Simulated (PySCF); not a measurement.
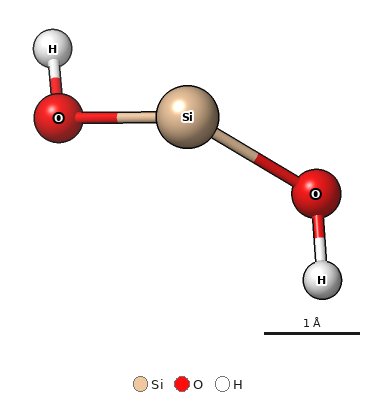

**Figure 1.** The structure as given in the input (ball-and-stick view, seen at an oblique angle). Bond lengths as drawn: H–O 0.96 Å and O–Si 1.66 Å.

**Run report: SiH2O2, frequency calculation**

System: SiH2O2, multiplicity 3.
Method: UKS-based PBE0, Si def2-TZVP, O def2-TZVP, H def2-TZVP; non-relativistic Hamiltonian; density fitting (PySCF 2.14.0).

**Input**
```python
from pyscf import gto, scf, dft
mol = gto.M(atom='''
Si     0.000000     0.464181     0.000000
O      0.146838    -0.369632     1.423814
O     -0.146838    -0.369632    -1.423814
H     -0.683261    -0.548767     1.873217
H      0.683261    -0.548767    -1.873217''',
    basis={'Si': 'def2-TZVP', 'O': 'def2-TZVP', 'H': 'def2-TZVP'},
    charge=0, spin=2)
mf = dft.UKS(mol, xc='PBE0')
mf.grids.atom_grid = (75, 302)
aux = {'Si': 'def2-universal-JKFIT', 'O': 'def2-universal-JKFIT', 'H': 'def2-universal-JKFIT'}
mf = mf.density_fit(auxbasis=aux)
mf.conv_tol = 1e-09
mf.diis_space = 10
mf.max_cycle = 60
mf.verbose = 4
mf.kernel()
```

The script is an equivalent of the set-up of the self-consistent field. The run itself was carried out by a driver, which started from the orbitals of the step before it where there was one and computed the further properties.

Run on 4 threads of Arm Neoverse V2, 24 GiB of memory available, shared host.

Launched with:
```bash
OMP_NUM_THREADS=4 python axn.py task.json out
```

**The program's output**
```
init E= -440.907891690967
  alpha nocc = 17  HOMO = -0.167169083423481  LUMO = 0.0332235207481714
  beta  nocc = 15  HOMO = -0.352772503759835  LUMO = -0.126368537767341
  HOMO = -0.167169083423  LUMO = -0.126368537767  gap/eV = 1.11024
cycle= 1 E= -440.907891690948  delta_E= 1.86e-11  |g|= 9.21e-06  |ddm|= 6.86e-06
  alpha nocc = 17  HOMO = -0.167169233322596  LUMO = 0.0332234268077414
  beta  nocc = 15  HOMO = -0.352772840569256  LUMO = -0.126368701468337
  HOMO = -0.167169233323  LUMO = -0.126368701468  gap/eV = 1.11024
Extra cycle  E= -440.907891690882  delta_E= 6.58e-11  |g|= 1.66e-05  |ddm|= 1.22e-05
converged SCF energy = -440.907891690882  <S^2> = 2.0025824  2S+1 = 3.0017211
```

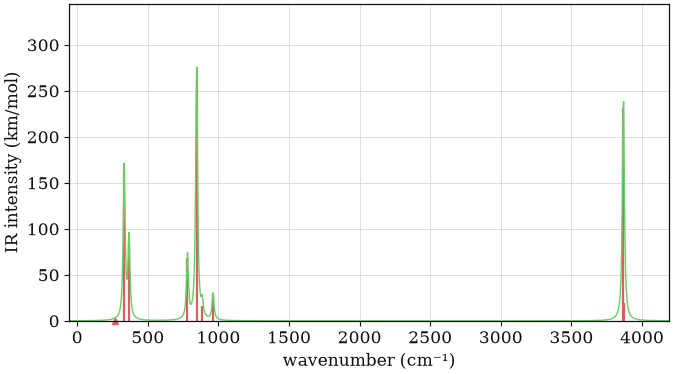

**Figure 2.** Harmonic infrared spectrum, unscaled: sticks (degenerate modes added up, dark ones marked on the axis) with a Lorentzian envelope of 16 cm⁻¹ full width, scaled to the tallest stick. 9 modes from 265 to 3871 cm⁻¹, none imaginary. The strongest line is at 845 cm⁻¹ (276 km/mol). All modes, in cm⁻¹ (km/mol): 265 (0.1), 332 (163), 366 (87), 781 (68), 845 (276), 885 (16.4), 962 (29), 3868 (231), 3871 (19.4).

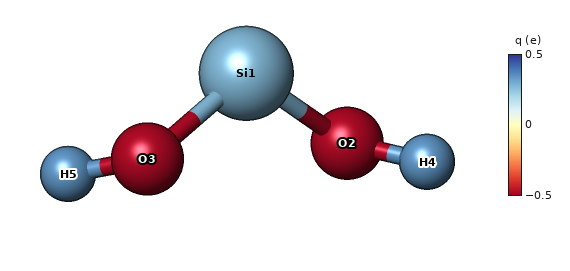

**Figure 3.** Mulliken charges, as the colour of each atom (ball-and-stick view, seen at a tilt; atoms are numbered from 1 in the order of the input). By element: Si +0.27, O −0.47 and H +0.34 e.

**Results in brief**

| quantity | value |
| --- | --- |
| outcome | converged |
| total energy | −440.907892 hartree |
| ⟨S²⟩ | 2.003 |
| zero-point energy | 0.027739 hartree |
| dipole moment | 0.20 D |
| wavenumbers, lowest and highest | 265 and 3871 cm⁻¹ |
| wall time | 39 s (CPU time 2 min) |
| peak memory | 1.4 GiB |
